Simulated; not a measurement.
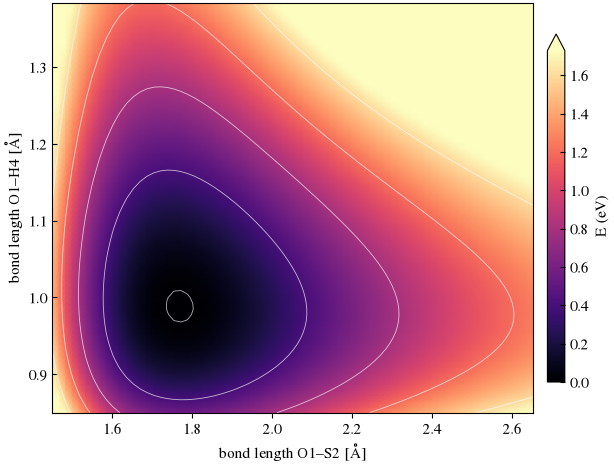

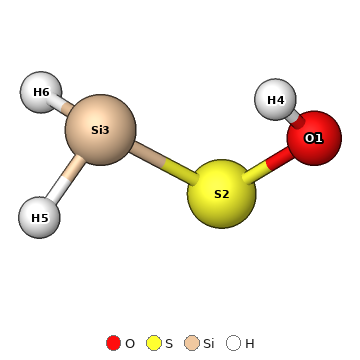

Energy landscape of H₃OSSi, SMILES OS[SiH2-], charge −1. 
- First axis: bond length O1–S2. Second axis: bond length O1–H4.
- Nothing is relaxed (all other coordinates rigid).
- The scan uses a 15 × 15 grid.
- Points are written as (first, second).
- Energies are in eV, from the lowest grid point.
- The reference is spin-restricted, which grows unreliable where a bond is stretched far.
- Level of theory: RKS PBE-D4/def2-TZVPD.

The picture shows a smooth colour map with a few white contour lines, one colour for all values above the top of the scale. Between grid points the surface is interpolated. The second picture is the structure at the lowest point.

Describe this landscape.

The lowest grid point is at (1.793 Å, 1.002 Å). No other kind of well shows on this grid. The highest grid point, (2.652 Å, 1.383 Å), lies 2.94 eV above the lowest. Round the minimum the two coordinates are weakly coupled (coupling 0.06 in units of the two stiffnesses).

Grid values (eV):

```
bond length O1–H4 ↓, bond length O1–S2 →  1.450  1.536  1.621  1.707  1.793  1.879  1.965  2.051  2.137  2.222  2.308  2.394  2.480  2.566  2.652
                                   1.383   2.16   1.52   1.25   1.19   1.27   1.43   1.63   1.84   2.05   2.24   2.42   2.57   2.71   2.83   2.94
                                   1.345   2.08   1.43   1.13   1.06   1.12   1.27   1.46   1.67   1.87   2.05   2.22   2.37   2.51   2.63   2.74
                                   1.307   2.01   1.33   1.01   0.92   0.97   1.11   1.29   1.49   1.68   1.86   2.02   2.17   2.31   2.42   2.53
                                   1.269   1.93   1.22   0.89   0.78   0.82   0.95   1.12   1.31   1.49   1.66   1.83   1.97   2.10   2.22   2.33
                                   1.231   1.84   1.12   0.76   0.64   0.67   0.79   0.95   1.13   1.31   1.48   1.63   1.78   1.91   2.02   2.13
                                   1.193   1.76   1.01   0.64   0.51   0.52   0.63   0.78   0.95   1.13   1.29   1.45   1.59   1.72   1.83   1.93
                                   1.155   1.67   0.91   0.52   0.37   0.38   0.48   0.62   0.79   0.96   1.12   1.27   1.41   1.54   1.65   1.75
                                   1.117   1.60   0.81   0.41   0.25   0.25   0.34   0.48   0.64   0.80   0.96   1.11   1.25   1.37   1.49   1.59
                                   1.078   1.53   0.73   0.31   0.14   0.13   0.21   0.35   0.50   0.66   0.82   0.97   1.10   1.23   1.34   1.44
                                   1.040   1.49   0.67   0.24   0.06   0.05   0.12   0.25   0.40   0.56   0.71   0.86   1.00   1.12   1.23   1.33
                                   1.002   1.48   0.65   0.21   0.03   0.00   0.07   0.20   0.34   0.50   0.65   0.80   0.93   1.05   1.17   1.27
                                   0.964   1.53   0.68   0.23   0.04   0.01   0.08   0.20   0.34   0.50   0.65   0.79   0.92   1.05   1.16   1.26
                                   0.926   1.63   0.77   0.32   0.12   0.09   0.15   0.27   0.41   0.57   0.71   0.86   0.99   1.11   1.22   1.32
                                   0.888   1.82   0.96   0.50   0.29   0.26   0.32   0.44   0.58   0.73   0.88   1.02   1.15   1.27   1.39   1.49
                                   0.850   2.13   1.26   0.79   0.59   0.55   0.61   0.72   0.87   1.02   1.16   1.31   1.44   1.56   1.67   1.77
```

The input of one point:

```yaml
crystal:
  periodic: [false, false, false]
  atoms:
    - { symbol: O, position_ang: [-1.251245, -1.634664, -0.36207] }
    - { symbol: S, position_ang: [0.430759, -1.239982, 0.117448] }
    - { symbol: Si, position_ang: [0.245695, 0.943142, 0.073597] }
    - { symbol: H, position_ang: [-1.628983, -0.712412, -0.465845] }
    - { symbol: H, position_ang: [1.46168, 1.343847, -0.778188] }
    - { symbol: H, position_ang: [0.831168, 1.334956, 1.440504] }
total_charge: -1
basis:
  gaussian: { orbitals: def2-TZVPD }
hamiltonian:
  xc: pbe
  dispersion: d4
output:
  forces: true
```

Each point was launched as `dft run input.yaml --threads 1 --pin off --max-ram 2560MiB --backend cpu --events-out ev --progress --plain --runs-dir out`. Time for the 225 points that were run: 16 min on 1 thread of Arm Neoverse V2 (shared host).
